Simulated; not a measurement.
# Run report: ZrHS2, geometry relaxation (part 1 of 3)

ZrHS2 (slab, 4 atoms in the cell), computed with DFT PBE+D3(BJ), scalar-relativistic, plane waves, PAW, PAW set soft_1, spin-polarised.

The input holds or restrains some coordinates. Forces given for the steps count only the free coordinates. Figures and captions count atoms from 1; the log counts them from 0 in places.

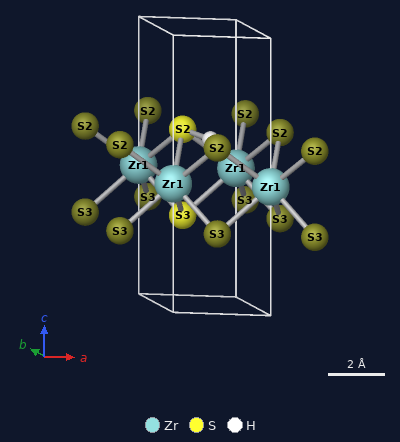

The starting structure (ball-and-stick view of the cell of the calculation, with the vacuum cut short, seen slightly off an axis; neighbours outside the cell are drawn fainter; atoms are numbered from 1 in the order of the input). An atom can appear more than once, as a periodic image.

**Results in brief**

| quantity | value |
| --- | --- |
| outcome | converged under the restraints of the input |
| electrons treated | 25 |
| free energy | −6007.9078 eV |
| work function, top face | 4.92 eV |
| work function, bottom face | 5.80 eV |
| Fermi energy | −0.756 eV |
| gap on the k-point mesh | none (metallic) |
| net moment of the cell | 0.56 μB |
| integrated absolute moment | 0.60 μB |
| final volume | 202.62 Å³ |
| work function (upper face) | 4.92 eV |
| largest force (length of the vector) at the end, held atoms and coordinates included | 1.028 eV/Å |
| hardware | 1 thread of Intel Xeon @ 2.70GHz, 189 GiB of memory available, shared host |
| wall time | 5 min |
| peak memory | 0.61 GiB |

**Notes**

The program warns: the exchange-correlation potential is rough where the density is thin.

**The input**
```yaml
crystal:
  lattice:
    - [3.5417235633, 0.0, 0.0]
    - [-1.7708617817, 3.067222579, 0.0]
    - [0.0, 0.0, 18.6514113636]
  atoms:
    - { symbol: Zr, position: [0.0, 0.0, 0.2989428292] }
    - { symbol: S, position: [0.3333333333, 0.6666666667, 0.3834246762] }
    - { symbol: S, position: [0.3333333333, 0.6666666667, 0.2144609822] }
    - { symbol: H, position: [0.5, 1.3333333333, 0.3765714694], spin: 1.0 }
basis:
  ecutwfc: 420
kpoints:
  mp_grid: { grid: [9, 9, 1] }
hamiltonian:
  xc: pbe
  pseudopotentials: { kind: paw, paw: { folder: soft_1 } }
  dispersion: d3bj
scf:
  occupations: { method: gaussian, width: 0.05 }
output:
  forces: true
  eigenvalues: true
  populations: true
  write_density: true
  write_potential: true
  elf: true
  volumetric_format: npy
magnetization:
  spin_polarized: true
relax:
  adjacent_minimum: "off"
  f_tol: 0.025
  max_steps: 30
  constraints: [{ sites: [0, 2] }, { sites: [3], fix: xy }]
efield:
  axis: 3
  dipole_correction: true
  ramp_width: 0.04
```

Run as:
```bash
dft run input.yaml --threads 1 --pin off --max-ram 3072MiB --backend cpu --events-out ev --progress --plain --runs-dir out
```

**Output**
```
Engine: dft, x86_64-unknown-linux-gnu
Pseudopotentials: kind: paw
Pseudopotential: Zr, paw, valence charge 12, recommended cutoff 420 eV (normal), [file]
Pseudopotential: S, paw, valence charge 6, recommended cutoff 420 eV (normal), [file]
Pseudopotential: H, paw, valence charge 1, recommended cutoff 420 eV (normal), [file]
Functional definition: PBE
  parameter kappa = 0.804
  parameter beta = 0.06672455060314922
  exchange = pbe_x(kappa = kappa, mu = beta*pi^2/3)
  correlation = pbe_c(beta = beta)
Crystal: 4 atoms, lattice volume = 202.615 Å³
Basis set: ecut = 420 eV, 3909 PW (Γ), exchange–correlation on 48×48×250 points (8 copies of the dense FFT grid, shifted against one another)
Bands: 17, of which v1, the nominal top of the filled ones, is band 13 counted from 1 (12 counted from 0)
Symmetry: 1 space group operations
k-points: 41 of 81 (time reversal used)
Non-local potential: Zr, projectors of the file, l = 0: 3, l = 1: 2, l = 2: 2, l = 3: 1
Non-local potential: S, projectors of the file, l = 0: 2, l = 1: 2, l = 2: 1
Non-local potential: H, projectors of the file, l = 0: 2, l = 1: 1
PAW form: soft (Blöchl's): semilocal exchange-correlation on the pseudo side does not see the compensation charge
PAW one-centre angular grid: Zr, 590 points (default); XC on 64 Gauss nodes
PAW one-centre angular grid: S, 110 points (default); XC on 64 Gauss nodes
PAW one-centre angular grid: H, 110 points (default); XC on 64 Gauss nodes
Initial density: superposition of atomic densities (neutral atoms: chi_scale 0, normalization atom)
Starting moments: Σ|m| = 1 μB on 1 of 4 sites
Initial wavefunctions: pseudopotential atomic-orbital guess
Functional: x = pbe(κ = 0.804, μ = 0.2195149727645171), c = pbe(β = 0.06672455060314922)
SCF iter   1: F=—  HF=-6007.713100 eV  |F-HF|=—  |Δ(HF+E_count)|=         —  Δρ=1.62e-2 (↑1.52e-2 ↓1.62e-2)  dr2=2.54e0  dr2_m=1.78e-1  M=0.470 μB ∫|m|=0.510 μB  β_m=0.30  ethr=3.10e-3  p=0.000 e·Å  D=3.22e-7 V/Å  ΔV_dip=-0.00 eV  dr2_dipole=1.94e-1  V_vac-E_F(+/−)=6.85/6.85 eV  ⟨swp⟩=10.6  Hψ=11220  notcnv=0
efield: sawtooth ramp at fractional position 0.7789 (placed from the atoms, in the widest stretch of the axis that holds none; the zero of the levels goes with the place), width 0.0400; the density the first Hamiltonian is built on has a dipole p = 0.000 e·Å; the dipole correction subtracts the counter field D = 3.22e-7 V/Å, which shifts the + side's vacuum level by -0.00 eV against the − side's; the planar-averaged density in the ramp window peaks in size at 5.0e-7 e/Å³
preconditioner: auto → LDOS  [metal: Δε(μ)=0.010 eV  Ē_g=8.865 eV  σ=0.050 eV  W_gap=0.11  n_scr=10 (ndim 8)  ℏωp=10.8 eV  f_vac=0.626  D(μ)=3.68/eV (n_scr^D=10)]
spin=Collinear: LDOS preconditioning applied to the charge; magnetization (m = ρ↑ − ρ↓) channel mixes plain (no charge-response kernel on spin).
SCF iter   2: F=—  HF=-6007.512354 eV  |F-HF|=—  |Δ(HF+E_count)|=   2.01e-1  Δρ=1.24e-2 (↑1.06e-2 ↓1.24e-2)  dr2=1.10e0  dr2_m=1.22e-1  M=0.433 μB ∫|m|=0.460 μB  β_m=0.30  ethr=3.10e-3  p=0.014 e·Å  D=1.29e-2 V/Å  ΔV_dip=-0.24 eV  dr2_dipole=1.16e-1  V_vac-E_F(+/−)=6.18/6.42 eV  ⟨swp⟩=2.4  Hψ=2871  notcnv=0  defer=19  κ⁻¹=1.0e0(r=1)
SCF iter   3: F=—  HF=-6007.446891 eV  |F-HF|=—  |Δ(HF+E_count)|=   6.55e-2  Δρ=8.67e-3 (↑7.21e-3 ↓8.67e-3)  dr2=2.52e-1  dr2_m=8.57e-2  M=0.366 μB ∫|m|=0.393 μB  β_m=0.30  ethr=3.10e-3  p=0.041 e·Å  D=3.69e-2 V/Å  ΔV_dip=-0.69 eV  dr2_dipole=2.91e-2  V_vac-E_F(+/−)=5.28/5.97 eV  ⟨swp⟩=2.2  Hψ=2270  notcnv=0  defer=19  κ⁻¹=1.7e-2(r=2)
SCF iter   4: F=—  HF=-6007.512744 eV  |F-HF|=—  |Δ(HF+E_count)|=   6.59e-2  Δρ=5.83e-3 (↑5.45e-3 ↓5.83e-3)  dr2=1.66e-2  dr2_m=5.61e-2  M=0.335 μB ∫|m|=0.357 μB  β_m=0.30  ethr=1.01e-3  p=0.064 e·Å  D=5.71e-2 V/Å  ΔV_dip=-1.07 eV  dr2_dipole=1.27e-3  V_vac-E_F(+/−)=5.05/6.11 eV  ⟨swp⟩=3.0  Hψ=2926  notcnv=0  defer=19  κ⁻¹=2.4e-3(r=3)
SCF iter   5: F=—  HF=-6007.559430 eV  |F-HF|=—  |Δ(HF+E_count)|=   4.67e-2  Δρ=4.66e-3 (↑4.41e-3 ↓4.66e-3)  dr2=6.12e-3  dr2_m=3.64e-2  M=0.313 μB ∫|m|=0.331 μB  β_m=0.30  ethr=6.63e-5  p=0.067 e·Å  D=6.00e-2 V/Å  ΔV_dip=-1.12 eV  dr2_dipole=7.53e-5  V_vac-E_F(+/−)=4.98/6.10 eV  ⟨swp⟩=2.1  Hψ=2424  notcnv=0  defer=19  κ⁻¹=7.3e-4(r=4)
SCF iter   6: F=—  HF=-6007.591174 eV  |F-HF|=—  |Δ(HF+E_count)|=   3.17e-2  Δρ=3.85e-3 (↑3.44e-3 ↓3.85e-3)  dr2=1.25e-3  dr2_m=2.46e-2  M=0.290 μB ∫|m|=0.306 μB  β_m=0.30  ethr=2.45e-5  p=0.065 e·Å  D=5.84e-2 V/Å  ΔV_dip=-1.09 eV  dr2_dipole=1.11e-6  V_vac-E_F(+/−)=5.08/6.16 eV  ⟨swp⟩=2.0  Hψ=2321  notcnv=0  defer=19  κ⁻¹=5.9e-5(r=5)
SCF iter   7: F=—  HF=-6007.610165 eV  |F-HF|=—  |Δ(HF+E_count)|=   1.90e-2  Δρ=3.31e-3 (↑2.72e-3 ↓3.31e-3)  dr2=1.71e-3  dr2_m=1.67e-2  M=0.271 μB ∫|m|=0.286 μB  β_m=0.30  ethr=4.99e-6  p=0.066 e·Å  D=5.87e-2 V/Å  ΔV_dip=-1.09 eV  dr2_dipole=3.81e-5  V_vac-E_F(+/−)=5.08/6.17 eV  ⟨swp⟩=2.7  Hψ=2418  notcnv=0  defer=18  κ⁻¹=2.2e-5(r=6)
SCF iter   8: F=—  HF=-6007.623029 eV  |F-HF|=—  |Δ(HF+E_count)|=   1.29e-2  Δρ=2.80e-3 (↑2.08e-3 ↓2.80e-3)  dr2=2.39e-3  dr2_m=1.09e-2  M=0.262 μB ∫|m|=0.276 μB  β_m=1.10  ethr=4.99e-6  p=0.065 e·Å  D=5.84e-2 V/Å  ΔV_dip=-1.09 eV  dr2_dipole=4.47e-5  V_vac-E_F(+/−)=5.08/6.17 eV  ⟨swp⟩=2.1  Hψ=2176  notcnv=0  defer=17
Mixer restart at iter 8: flushing history
spin-set hold released at iteration 8 (site moments contracting): the magnetisation degrees of freedom join the quasi-Newton model from the next iteration; the mixer history was flushed
SCF iter   9: F=—  HF=-6007.642027 eV  |F-HF|=—  |Δ(HF+E_count)|=   1.90e-2  Δρ=9.32e-4 (↑3.34e-4 ↓9.32e-4)  dr2=1.57e-3  dr2_m=6.31e-4  M=0.263 μB ∫|m|=0.272 μB  β_m=0.35  ethr=4.99e-6  p=0.065 e·Å  D=5.83e-2 V/Å  ΔV_dip=-1.09 eV  dr2_dipole=2.15e-5  V_vac-E_F(+/−)=5.08/6.17 eV  ⟨swp⟩=3.5  Hψ=3193  notcnv=0  defer=16
density mixer auto → msr1: a metal under ldos (density of states about μ 0.78 of a free-electron gas's, 10 screened modes)
SCF iter  10: F=—  HF=-6007.643581 eV  |F-HF|=—  |Δ(HF+E_count)|=   1.55e-3  Δρ=4.20e-4 (↑3.23e-4 ↓4.20e-4)  dr2=6.22e-4  dr2_m=1.44e-4  M=0.273 μB ∫|m|=0.284 μB  β_m=0.67  ethr=4.99e-6  p=0.065 e·Å  D=5.81e-2 V/Å  ΔV_dip=-1.08 eV  dr2_dipole=4.63e-6  V_vac-E_F(+/−)=5.08/6.17 eV  ⟨swp⟩=2.0  Hψ=2258  notcnv=0  defer=16
SCF iter  11: F=—  HF=-6007.644901 eV  |F-HF|=—  |Δ(HF+E_count)|=   1.32e-3  Δρ=2.29e-4 (↑1.74e-4 ↓2.29e-4)  dr2=6.10e-5  dr2_m=6.43e-5  M=0.305 μB ∫|m|=0.317 μB  β_m=0.84  ethr=2.49e-6  p=0.065 e·Å  D=5.83e-2 V/Å  ΔV_dip=-1.09 eV  dr2_dipole=7.84e-7  V_vac-E_F(+/−)=5.08/6.16 eV  ⟨swp⟩=2.1  Hψ=2108  notcnv=0  defer=16
SCF iter  12: F=—  HF=-6007.645401 eV  |F-HF|=—  |Δ(HF+E_count)|=   5.00e-4  Δρ=1.44e-4 (↑1.40e-4 ↓1.44e-4)  dr2=1.25e-5  dr2_m=3.50e-5  M=0.340 μB ∫|m|=0.356 μB  β_m=0.92  ethr=6.25e-8  p=0.065 e·Å  D=5.81e-2 V/Å  ΔV_dip=-1.08 eV  dr2_dipole=6.35e-7  V_vac-E_F(+/−)=5.07/6.16 eV  ⟨swp⟩=17.3  Hψ=16497  notcnv=0
SCF iter  13: F=—  HF=-6007.645637 eV  |F-HF|=—  |Δ(HF+E_count)|=   2.36e-4  Δρ=8.28e-5 (↑8.28e-5 ↓7.36e-5)  dr2=7.57e-6  dr2_m=9.77e-6  M=0.364 μB ∫|m|=0.382 μB  β_m=0.96  ethr=5.01e-8  p=0.065 e·Å  D=5.84e-2 V/Å  ΔV_dip=-1.09 eV  dr2_dipole=1.09e-7  V_vac-E_F(+/−)=5.06/6.15 eV  ⟨swp⟩=17.7  Hψ=16625  notcnv=0
SCF iter  14: F=—  HF=-6007.645717 eV  |F-HF|=—  |Δ(HF+E_count)|=   8.04e-5  Δρ=2.96e-5 (↑2.96e-5 ↓2.83e-5)  dr2=6.21e-6  dr2_m=8.03e-7  M=0.381 μB ∫|m|=0.401 μB  β_m=0.95  ethr=3.03e-8  p=0.065 e·Å  D=5.82e-2 V/Å  ΔV_dip=-1.09 eV  dr2_dipole=8.58e-7  V_vac-E_F(+/−)=5.06/6.15 eV  ⟨swp⟩=17.0  Hψ=15816  notcnv=0
SCF iter  15: F=—  HF=-6007.645723 eV  |F-HF|=—  |Δ(HF+E_count)|=   5.52e-6  Δρ=1.13e-5 (↑1.13e-5 ↓1.05e-5)  dr2=5.18e-7  dr2_m=1.29e-7  M=0.384 μB ∫|m|=0.405 μB  β_m=0.90  ethr=2.48e-8  p=0.065 e·Å  D=5.83e-2 V/Å  ΔV_dip=-1.09 eV  dr2_dipole=1.44e-8  V_vac-E_F(+/−)=5.06/6.15 eV  ⟨swp⟩=15.1  Hψ=13908  notcnv=0
SCF iter  16: F=—  HF=-6007.645724 eV  |F-HF|=—  |Δ(HF+E_count)|=   1.01e-6  Δρ=3.75e-6 (↑3.75e-6 ↓3.29e-6)  dr2=1.14e-7  dr2_m=1.07e-8  M=0.386 μB ∫|m|=0.407 μB  β_m=0.84  ethr=2.07e-9  p=0.065 e·Å  D=5.83e-2 V/Å  ΔV_dip=-1.09 eV  dr2_dipole=4.74e-9  V_vac-E_F(+/−)=5.06/6.15 eV  ⟨swp⟩=13.7  Hψ=13079  notcnv=0
SCF iter  17: F=-6007.645724 eV  HF=-6007.645724 eV  |F-HF|=5.85e-9  |Δ(HF+E_count)|=   8.34e-8  Δρ=1.10e-6 (↑1.10e-6 ↓9.86e-7)  dr2=1.14e-8  dr2_m=8.70e-10  M=0.387 μB ∫|m|=0.408 μB  ethr=4.55e-10  p=0.065 e·Å  D=5.83e-2 V/Å  ΔV_dip=-1.09 eV  dr2_dipole=2.05e-9  V_vac-E_F(+/−)=5.06/6.15 eV  ⟨swp⟩=11.6  Hψ=11004  notcnv=0
SCF 1 converged in 17 iterations: F = -6007.645724 eV  dr2 = 1.14e-8
  greatest PAW one-centre occupation: 0.997 electrons in one spin orbital (limit 2), on the Zr atom at site 0 (counted from 0), in its partial waves of l = 0
relax step   1: F+E_penalty+E_count = -6007.64572385 eV  Δ(F+E_penalty+E_count) = +0.000e0 eV  max|allowed force component| = 2.087e0 eV/Å  Δτ_max = 0.0000 Å  (17 SCF iters, dr2 threshold 1.56e-5 eV, accepted)
Initial density: handed on by an earlier stage of this run
Starting moments: Σ|m| = 1 μB on 1 of 4 sites; this step starts from the density that it was given
Initial wavefunctions: those handed on with the density
iter 1 solved again at ethr=2.70e-4 eV; its pass at ethr=3.10e-3 eV (dr2=6.75e-2 eV) is discarded
```
